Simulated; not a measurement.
## Molecular dynamics, with input and output: GaH$_{5}$S (part 1 of 3)

System: GaH$_{5}$S.
Method: RKS LDA/def2-SVP.

It belongs to a series of runs on one base structure; here: dynamics from the highest image of the converged band. Figures and captions count atoms from 1; the log counts them from 0 in places.

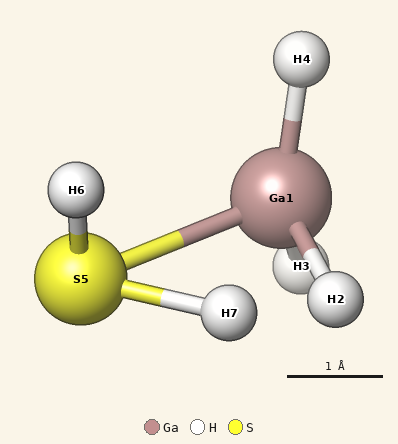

*The structure as given in the input (ball-and-stick view, seen at a tilt; atoms are numbered from 1 in the order of the input). Sticks mark near contacts.*

Bond lengths as drawn: Ga–H 1.55 to 1.72 Å, Ga–S 2.44 Å and H–S 1.37 to 1.66 Å.

**Input file**
```yaml
crystal:
  periodic: [false, false, false]
  atoms:
    - { symbol: Ga, position_ang: [0.095607, -0.24403, -0.08688] }
    - { symbol: H, position_ang: [-0.098658, -0.077127, 1.612676] }
    - { symbol: H, position_ang: [1.543921, 0.207276, -0.421844] }
    - { symbol: H, position_ang: [-1.287559, -0.015554, -0.759079] }
    - { symbol: S, position_ang: [0.274978, -2.571249, 0.622847] }
    - { symbol: H, position_ang: [-1.075903, -2.765923, 0.594599] }
    - { symbol: H, position_ang: [0.048214, -1.198293, 1.521483] }
basis:
  gaussian: { orbitals: def2-SVP }
hamiltonian:
  xc: lda
md:
  timestep: 0.5
  n_steps: 200
  ensemble: nve
  temperature: 300.0
  initial_velocities: maxwell_boltzmann
  seed: 11561
```

Run on 1 thread of Arm Neoverse V1, 24 GiB of memory available, shared host.

Launch command:
```bash
dft run input.yaml --threads 1 --pin off --max-ram 2048MiB --backend cpu --events-out ev --progress --plain --runs-dir out
```

**What the program printed**
```
Engine: dft, aarch64-unknown-linux-gnu
Functional definition: SPW92
  exchange = slater_x
  correlation = pw_c
850 factors; their error is unknown
mean field evaluation 1: about -63160.8122 eV, gradient 3.4e1 eV
mean field evaluation 2: about -63160.2363 eV, gradient 4.6e1 eV
mean field evaluation 4: about -63162.4323 eV, gradient 1.9e0 eV
mean field evaluation 8: about -63162.4436 eV, gradient 2.3e-2 eV
mean field evaluation 16: about -63162.4030 eV, gradient 4.0e-5 eV
mean field -63162.40302744 eV, -2321.1754982440 hartree, gradient 4.0e-5 eV, S^2 0.000000; 0 other end points of the search recorded, 0 dependent functions left out
the calculation of the forces begins
reference -63162.40306114 eV, -2321.1754994823 hartree; 26, 26 occupied and 49, 49 virtual orbitals, 850 factors
md step     0: t =     0.00 fs  T =   300.0 K  F+E_penalty+E_count = -63162.40302744 eV  E_kin = 0.193890 eV  conserved = -63162.20913744 eV  (24 SCF iters)
these checks for a lower state are left out or cut short: starts, cluster_reference, orbital_swaps, neighbouring_geometries, increment
850 factors; their error is unknown
mean field -63162.40040258 eV, -2321.1754017821 hartree, gradient 8.7e-6 eV, S^2 0.000000; 0 other end points of the search recorded, 0 dependent functions left out
the calculation of the forces begins
reference -63162.40043623 eV, -2321.1754030189 hartree; 26, 26 occupied and 49, 49 virtual orbitals, 850 factors
md step     1: t =     0.50 fs  T =   296.0 K  F+E_penalty+E_count = -63162.40040258 eV  E_kin = 0.191278 eV  conserved = -63162.20912432 eV  (28 SCF iters)
[... from here on the SCF iterations and repeated set-up lines of each step are left out, up to the last step ...]
md step     2: t =     1.00 fs  T =   284.3 K  F+E_penalty+E_count = -63162.39281437 eV  E_kin = 0.183749 eV  conserved = -63162.20906542 eV  (28 SCF iters)
md step     3: t =     1.50 fs  T =   266.5 K  F+E_penalty+E_count = -63162.38123291 eV  E_kin = 0.172265 eV  conserved = -63162.20896757 eV  (28 SCF iters)
md step     4: t =     2.00 fs  T =   245.1 K  F+E_penalty+E_count = -63162.36723025 eV  E_kin = 0.158384 eV  conserved = -63162.20884675 eV  (28 SCF iters)
md step     5: t =     2.50 fs  T =   222.8 K  F+E_penalty+E_count = -63162.35272065 eV  E_kin = 0.143994 eV  conserved = -63162.20872663 eV  (28 SCF iters)
md step     6: t =     3.00 fs  T =   202.6 K  F+E_penalty+E_count = -63162.33959680 eV  E_kin = 0.130965 eV  conserved = -63162.20863208 eV  (28 SCF iters)
md step     7: t =     3.50 fs  T =   186.9 K  F+E_penalty+E_count = -63162.32934857 eV  E_kin = 0.120767 eV  conserved = -63162.20858187 eV  (28 SCF iters)
md step     8: t =     4.00 fs  T =   176.7 K  F+E_penalty+E_count = -63162.32276833 eV  E_kin = 0.114183 eV  conserved = -63162.20858486 eV  (28 SCF iters)
md step     9: t =     4.50 fs  T =   172.0 K  F+E_penalty+E_count = -63162.31982146 eV  E_kin = 0.111186 eV  conserved = -63162.20863592 eV  (28 SCF iters)
md step    10: t =     5.00 fs  T =   171.8 K  F+E_penalty+E_count = -63162.31972197 eV  E_kin = 0.111003 eV  conserved = -63162.20871892 eV  (28 SCF iters)
md step    11: t =     5.50 fs  T =   173.9 K  F+E_penalty+E_count = -63162.32117873 eV  E_kin = 0.112367 eV  conserved = -63162.20881183 eV  (28 SCF iters)
md step    12: t =     6.00 fs  T =   176.1 K  F+E_penalty+E_count = -63162.32273351 eV  E_kin = 0.113840 eV  conserved = -63162.20889328 eV  (28 SCF iters)
md step    13: t =     6.50 fs  T =   176.6 K  F+E_penalty+E_count = -63162.32309230 eV  E_kin = 0.114145 eV  conserved = -63162.20894748 eV  (29 SCF iters)
md step    14: t =     7.00 fs  T =   173.9 K  F+E_penalty+E_count = -63162.32137149 eV  E_kin = 0.112404 eV  conserved = -63162.20896723 eV  (29 SCF iters)
md step    15: t =     7.50 fs  T =   167.5 K  F+E_penalty+E_count = -63162.31721658 eV  E_kin = 0.108263 eV  conserved = -63162.20895356 eV  (29 SCF iters)
md step    16: t =     8.00 fs  T =   157.6 K  F+E_penalty+E_count = -63162.31079468 eV  E_kin = 0.101882 eV  conserved = -63162.20891299 eV  (28 SCF iters)
md step    17: t =     8.50 fs  T =   145.2 K  F+E_penalty+E_count = -63162.30269362 eV  E_kin = 0.093837 eV  conserved = -63162.20885655 eV  (25 SCF iters)
md step    18: t =     9.00 fs  T =   131.5 K  F+E_penalty+E_count = -63162.29376341 eV  E_kin = 0.084969 eV  conserved = -63162.20879461 eV  (28 SCF iters)
md step    19: t =     9.50 fs  T =   117.9 K  F+E_penalty+E_count = -63162.28495011 eV  E_kin = 0.076213 eV  conserved = -63162.20873682 eV  (28 SCF iters)
md step    20: t =    10.00 fs  T =   105.9 K  F+E_penalty+E_count = -63162.27714597 eV  E_kin = 0.068456 eV  conserved = -63162.20868979 eV  (28 SCF iters)
md step    21: t =    10.50 fs  T =    96.6 K  F+E_penalty+E_count = -63162.27108210 eV  E_kin = 0.062424 eV  conserved = -63162.20865857 eV  (28 SCF iters)
md step    22: t =    11.00 fs  T =    90.7 K  F+E_penalty+E_count = -63162.26726236 eV  E_kin = 0.058621 eV  conserved = -63162.20864152 eV  (28 SCF iters)
md step    23: t =    11.50 fs  T =    88.7 K  F+E_penalty+E_count = -63162.26595781 eV  E_kin = 0.057320 eV  conserved = -63162.20863812 eV  (28 SCF iters)
md step    24: t =    12.00 fs  T =    90.6 K  F+E_penalty+E_count = -63162.26722965 eV  E_kin = 0.058585 eV  conserved = -63162.20864419 eV  (28 SCF iters)
md step    25: t =    12.50 fs  T =    96.4 K  F+E_penalty+E_count = -63162.27098885 eV  E_kin = 0.062333 eV  conserved = -63162.20865556 eV  (28 SCF iters)
md step    26: t =    13.00 fs  T =   105.8 K  F+E_penalty+E_count = -63162.27706221 eV  E_kin = 0.068394 eV  conserved = -63162.20866862 eV  (28 SCF iters)
md step    27: t =    13.50 fs  T =   118.5 K  F+E_penalty+E_count = -63162.28524779 eV  E_kin = 0.076566 eV  conserved = -63162.20868172 eV  (27 SCF iters)
md step    28: t =    14.00 fs  T =   134.1 K  F+E_penalty+E_count = -63162.29533915 eV  E_kin = 0.086643 eV  conserved = -63162.20869613 eV  (27 SCF iters)
md step    29: t =    14.50 fs  T =   152.2 K  F+E_penalty+E_count = -63162.30710575 eV  E_kin = 0.098392 eV  conserved = -63162.20871421 eV  (27 SCF iters)
md step    30: t =    15.00 fs  T =   172.5 K  F+E_penalty+E_count = -63162.32024410 eV  E_kin = 0.111502 eV  conserved = -63162.20874239 eV  (27 SCF iters)
md step    31: t =    15.50 fs  T =   194.2 K  F+E_penalty+E_count = -63162.33430844 eV  E_kin = 0.125526 eV  conserved = -63162.20878245 eV  (27 SCF iters)
md step    32: t =    16.00 fs  T =   216.4 K  F+E_penalty+E_count = -63162.34868013 eV  E_kin = 0.139848 eV  conserved = -63162.20883181 eV  (27 SCF iters)
md step    33: t =    16.50 fs  T =   237.8 K  F+E_penalty+E_count = -63162.36260304 eV  E_kin = 0.153720 eV  conserved = -63162.20888263 eV  (27 SCF iters)
md step    34: t =    17.00 fs  T =   257.4 K  F+E_penalty+E_count = -63162.37530364 eV  E_kin = 0.166380 eV  conserved = -63162.20892331 eV  (27 SCF iters)
md step    35: t =    17.50 fs  T =   274.2 K  F+E_penalty+E_count = -63162.38617495 eV  E_kin = 0.177234 eV  conserved = -63162.20894070 eV  (27 SCF iters)
md step    36: t =    18.00 fs  T =   287.9 K  F+E_penalty+E_count = -63162.39497472 eV  E_kin = 0.186049 eV  conserved = -63162.20892576 eV  (24 SCF iters)
md step    37: t =    18.50 fs  T =   298.8 K  F+E_penalty+E_count = -63162.40196301 eV  E_kin = 0.193086 eV  conserved = -63162.20887655 eV  (27 SCF iters)
md step    38: t =    19.00 fs  T =   308.1 K  F+E_penalty+E_count = -63162.40792218 eV  E_kin = 0.199121 eV  conserved = -63162.20880147 eV  (27 SCF iters)
md step    39: t =    19.50 fs  T =   317.7 K  F+E_penalty+E_count = -63162.41402777 eV  E_kin = 0.205310 eV  conserved = -63162.20871745 eV  (26 SCF iters)
md step    40: t =    20.00 fs  T =   329.5 K  F+E_penalty+E_count = -63162.42159182 eV  E_kin = 0.212946 eV  conserved = -63162.20864540 eV  (27 SCF iters)
md step    41: t =    20.50 fs  T =   345.3 K  F+E_penalty+E_count = -63162.43174307 eV  E_kin = 0.223138 eV  conserved = -63162.20860460 eV  (27 SCF iters)
md step    42: t =    21.00 fs  T =   366.0 K  F+E_penalty+E_count = -63162.44513186 eV  E_kin = 0.236524 eV  conserved = -63162.20860737 eV  (27 SCF iters)
md step    43: t =    21.50 fs  T =   391.6 K  F+E_penalty+E_count = -63162.46174248 eV  E_kin = 0.253087 eV  conserved = -63162.20865551 eV  (27 SCF iters)
md step    44: t =    22.00 fs  T =   421.0 K  F+E_penalty+E_count = -63162.48086248 eV  E_kin = 0.272122 eV  conserved = -63162.20874030 eV  (26 SCF iters)
md step    45: t =    22.50 fs  T =   452.4 K  F+E_penalty+E_count = -63162.50121025 eV  E_kin = 0.292364 eV  conserved = -63162.20884630 eV  (26 SCF iters)
md step    46: t =    23.00 fs  T =   483.1 K  F+E_penalty+E_count = -63162.52117370 eV  E_kin = 0.312220 eV  conserved = -63162.20895418 eV  (26 SCF iters)
md step    47: t =    23.50 fs  T =   510.7 K  F+E_penalty+E_count = -63162.53909929 eV  E_kin = 0.330053 eV  conserved = -63162.20904643 eV  (26 SCF iters)
md step    48: t =    24.00 fs  T =   533.0 K  F+E_penalty+E_count = -63162.55356400 eV  E_kin = 0.344453 eV  conserved = -63162.20911093 eV  (26 SCF iters)
md step    49: t =    24.50 fs  T =   548.4 K  F+E_penalty+E_count = -63162.56358136 eV  E_kin = 0.354442 eV  conserved = -63162.20913942 eV  (23 SCF iters)
md step    50: t =    25.00 fs  T =   556.4 K  F+E_penalty+E_count = -63162.56872716 eV  E_kin = 0.359597 eV  conserved = -63162.20912989 eV  (24 SCF iters)
md step    51: t =    25.50 fs  T =   557.2 K  F+E_penalty+E_count = -63162.56917292 eV  E_kin = 0.360087 eV  conserved = -63162.20908547 eV  (24 SCF iters)
md step    52: t =    26.00 fs  T =   551.8 K  F+E_penalty+E_count = -63162.56563726 eV  E_kin = 0.356623 eV  conserved = -63162.20901393 eV  (24 SCF iters)
md step    53: t =    26.50 fs  T =   542.1 K  F+E_penalty+E_count = -63162.55926654 eV  E_kin = 0.350339 eV  conserved = -63162.20892741 eV  (24 SCF iters)
md step    54: t =    27.00 fs  T =   530.1 K  F+E_penalty+E_count = -63162.55145723 eV  E_kin = 0.342620 eV  conserved = -63162.20883745 eV  (24 SCF iters)
md step    55: t =    27.50 fs  T =   518.2 K  F+E_penalty+E_count = -63162.54365362 eV  E_kin = 0.334896 eV  conserved = -63162.20875779 eV  (24 SCF iters)
md step    56: t =    28.00 fs  T =   508.2 K  F+E_penalty+E_count = -63162.53713513 eV  E_kin = 0.328435 eV  conserved = -63162.20869971 eV  (24 SCF iters)
md step    57: t =    28.50 fs  T =   501.6 K  F+E_penalty+E_count = -63162.53284024 eV  E_kin = 0.324169 eV  conserved = -63162.20867080 eV  (24 SCF iters)
md step    58: t =    29.00 fs  T =   499.1 K  F+E_penalty+E_count = -63162.53125499 eV  E_kin = 0.322583 eV  conserved = -63162.20867174 eV  (23 SCF iters)
md step    59: t =    29.50 fs  T =   500.8 K  F+E_penalty+E_count = -63162.53239421 eV  E_kin = 0.323696 eV  conserved = -63162.20869826 eV  (23 SCF iters)
md step    60: t =    30.00 fs  T =   506.2 K  F+E_penalty+E_count = -63162.53586807 eV  E_kin = 0.327126 eV  conserved = -63162.20874188 eV  (23 SCF iters)
md step    61: t =    30.50 fs  T =   514.0 K  F+E_penalty+E_count = -63162.54101298 eV  E_kin = 0.332220 eV  conserved = -63162.20879305 eV  (23 SCF iters)
md step    62: t =    31.00 fs  T =   523.3 K  F+E_penalty+E_count = -63162.54704304 eV  E_kin = 0.338200 eV  conserved = -63162.20884284 eV  (23 SCF iters)
md step    63: t =    31.50 fs  T =   532.7 K  F+E_penalty+E_count = -63162.55318555 eV  E_kin = 0.344299 eV  conserved = -63162.20888626 eV  (23 SCF iters)
md step    64: t =    32.00 fs  T =   541.3 K  F+E_penalty+E_count = -63162.55876809 eV  E_kin = 0.349847 eV  conserved = -63162.20892101 eV  (23 SCF iters)
md step    65: t =    32.50 fs  T =   548.2 K  F+E_penalty+E_count = -63162.56325729 eV  E_kin = 0.354310 eV  conserved = -63162.20894706 eV  (23 SCF iters)
md step    66: t =    33.00 fs  T =   552.8 K  F+E_penalty+E_count = -63162.56626020 eV  E_kin = 0.357294 eV  conserved = -63162.20896591 eV  (24 SCF iters)
md step    67: t =    33.50 fs  T =   554.7 K  F+E_penalty+E_count = -63162.56750764 eV  E_kin = 0.358531 eV  conserved = -63162.20897680 eV  (24 SCF iters)
md step    68: t =    34.00 fs  T =   553.7 K  F+E_penalty+E_count = -63162.56685242 eV  E_kin = 0.357872 eV  conserved = -63162.20898067 eV  (24 SCF iters)
md step    69: t =    34.50 fs  T =   549.8 K  F+E_penalty+E_count = -63162.56427755 eV  E_kin = 0.355304 eV  conserved = -63162.20897389 eV  (24 SCF iters)
md step    70: t =    35.00 fs  T =   543.1 K  F+E_penalty+E_count = -63162.55993602 eV  E_kin = 0.350983 eV  conserved = -63162.20895299 eV  (24 SCF iters)
md step    71: t =    35.50 fs  T =   534.2 K  F+E_penalty+E_count = -63162.55419599 eV  E_kin = 0.345280 eV  conserved = -63162.20891582 eV  (24 SCF iters)
md step    72: t =    36.00 fs  T =   524.2 K  F+E_penalty+E_count = -63162.54767140 eV  E_kin = 0.338809 eV  conserved = -63162.20886262 eV  (23 SCF iters)
md step    73: t =    36.50 fs  T =   514.3 K  F+E_penalty+E_count = -63162.54121275 eV  E_kin = 0.332416 eV  conserved = -63162.20879723 eV  (23 SCF iters)
md step    74: t =    37.00 fs  T =   506.1 K  F+E_penalty+E_count = -63162.53584012 eV  E_kin = 0.327111 eV  conserved = -63162.20872887 eV  (23 SCF iters)
md step    75: t =    37.50 fs  T =   501.2 K  F+E_penalty+E_count = -63162.53260979 eV  E_kin = 0.323941 eV  conserved = -63162.20866834 eV  (22 SCF iters)
md step    76: t =    38.00 fs  T =   501.0 K  F+E_penalty+E_count = -63162.53244348 eV  E_kin = 0.323816 eV  conserved = -63162.20862733 eV  (24 SCF iters)
md step    77: t =    38.50 fs  T =   506.5 K  F+E_penalty+E_count = -63162.53595230 eV  E_kin = 0.327337 eV  conserved = -63162.20861486 eV  (22 SCF iters)
md step    78: t =    39.00 fs  T =   517.8 K  F+E_penalty+E_count = -63162.54330395 eV  E_kin = 0.334669 eV  conserved = -63162.20863466 eV  (23 SCF iters)
md step    79: t =    39.50 fs  T =   534.6 K  F+E_penalty+E_count = -63162.55416788 eV  E_kin = 0.345483 eV  conserved = -63162.20868459 eV  (24 SCF iters)
md step    80: t =    40.00 fs  T =   555.5 K  F+E_penalty+E_count = -63162.56774874 eV  E_kin = 0.358991 eV  conserved = -63162.20875748 eV  (24 SCF iters)
md step    81: t =    40.50 fs  T =   578.8 K  F+E_penalty+E_count = -63162.58289423 eV  E_kin = 0.374051 eV  conserved = -63162.20884345 eV  (24 SCF iters)
md step    82: t =    41.00 fs  T =   602.4 K  F+E_penalty+E_count = -63162.59824852 eV  E_kin = 0.389316 eV  conserved = -63162.20893215 eV  (24 SCF iters)
md step    83: t =    41.50 fs  T =   624.2 K  F+E_penalty+E_count = -63162.61242057 eV  E_kin = 0.403408 eV  conserved = -63162.20901231 eV  (24 SCF iters)
md step    84: t =    42.00 fs  T =   642.2 K  F+E_penalty+E_count = -63162.62415398 eV  E_kin = 0.415079 eV  conserved = -63162.20907454 eV  (24 SCF iters)
md step    85: t =    42.50 fs  T =   655.1 K  F+E_penalty+E_count = -63162.63247870 eV  E_kin = 0.423368 eV  conserved = -63162.20911092 eV  (24 SCF iters)
md step    86: t =    43.00 fs  T =   661.8 K  F+E_penalty+E_count = -63162.63683629 eV  E_kin = 0.427720 eV  conserved = -63162.20911626 eV  (24 SCF iters)
md step    87: t =    43.50 fs  T =   662.3 K  F+E_penalty+E_count = -63162.63715980 eV  E_kin = 0.428070 eV  conserved = -63162.20908953 eV  (23 SCF iters)
md step    88: t =    44.00 fs  T =   657.4 K  F+E_penalty+E_count = -63162.63389081 eV  E_kin = 0.424856 eV  conserved = -63162.20903526 eV  (23 SCF iters)
md step    89: t =    44.50 fs  T =   648.2 K  F+E_penalty+E_count = -63162.62791911 eV  E_kin = 0.418959 eV  conserved = -63162.20895962 eV  (23 SCF iters)
md step    90: t =    45.00 fs  T =   636.8 K  F+E_penalty+E_count = -63162.62046262 eV  E_kin = 0.411588 eV  conserved = -63162.20887462 eV  (23 SCF iters)
md step    91: t =    45.50 fs  T =   625.2 K  F+E_penalty+E_count = -63162.61288904 eV  E_kin = 0.404097 eV  conserved = -63162.20879186 eV  (23 SCF iters)
md step    92: t =    46.00 fs  T =   615.5 K  F+E_penalty+E_count = -63162.60652651 eV  E_kin = 0.397803 eV  conserved = -63162.20872361 eV  (23 SCF iters)
md step    93: t =    46.50 fs  T =   609.3 K  F+E_penalty+E_count = -63162.60247952 eV  E_kin = 0.393803 eV  conserved = -63162.20867685 eV  (23 SCF iters)
md step    94: t =    47.00 fs  T =   607.8 K  F+E_penalty+E_count = -63162.60149218 eV  E_kin = 0.392835 eV  conserved = -63162.20865763 eV  (22 SCF iters)
md step    95: t =    47.50 fs  T =   611.5 K  F+E_penalty+E_count = -63162.60385610 eV  E_kin = 0.395188 eV  conserved = -63162.20866779 eV  (22 SCF iters)
md step    96: t =    48.00 fs  T =   620.0 K  F+E_penalty+E_count = -63162.60938052 eV  E_kin = 0.400675 eV  conserved = -63162.20870562 eV  (22 SCF iters)
md step    97: t =    48.50 fs  T =   632.3 K  F+E_penalty+E_count = -63162.61741838 eV  E_kin = 0.408652 eV  conserved = -63162.20876627 eV  (24 SCF iters)
md step    98: t =    49.00 fs  T =   646.9 K  F+E_penalty+E_count = -63162.62694353 eV  E_kin = 0.418100 eV  conserved = -63162.20884312 eV  (23 SCF iters)
md step    99: t =    49.50 fs  T =   661.8 K  F+E_penalty+E_count = -63162.63666660 eV  E_kin = 0.427740 eV  conserved = -63162.20892684 eV  (23 SCF iters)
md step   100: t =    50.00 fs  T =   674.9 K  F+E_penalty+E_count = -63162.64518199 eV  E_kin = 0.436176 eV  conserved = -63162.20900639 eV  (23 SCF iters)
md step   101: t =    50.50 fs  T =   684.0 K  F+E_penalty+E_count = -63162.65113556 eV  E_kin = 0.442061 eV  conserved = -63162.20907457 eV  (23 SCF iters)
md step   102: t =    51.00 fs  T =   687.4 K  F+E_penalty+E_count = -63162.65337776 eV  E_kin = 0.444258 eV  conserved = -63162.20912013 eV  (22 SCF iters)
md step   103: t =    51.50 fs  T =   683.9 K  F+E_penalty+E_count = -63162.65111621 eV  E_kin = 0.441977 eV  conserved = -63162.20913881 eV  (23 SCF iters)
md step   104: t =    52.00 fs  T =   672.9 K  F+E_penalty+E_count = -63162.64401089 eV  E_kin = 0.434884 eV  conserved = -63162.20912669 eV  (23 SCF iters)
md step   105: t =    52.50 fs  T =   654.7 K  F+E_penalty+E_count = -63162.63222357 eV  E_kin = 0.423138 eV  conserved = -63162.20908512 eV  (23 SCF iters)
md step   106: t =    53.00 fs  T =   630.3 K  F+E_penalty+E_count = -63162.61639388 eV  E_kin = 0.407374 eV  conserved = -63162.20901948 eV  (23 SCF iters)
md step   107: t =    53.50 fs  T =   601.3 K  F+E_penalty+E_count = -63162.59754931 eV  E_kin = 0.388610 eV  conserved = -63162.20893934 eV  (23 SCF iters)
```

The LDA/def2-SVP dynamics run behind this (7 atoms in its input) took 3.7 min on one thread of Arm Neoverse V1. The machine was shared, so the time is rough. The program was a development build.
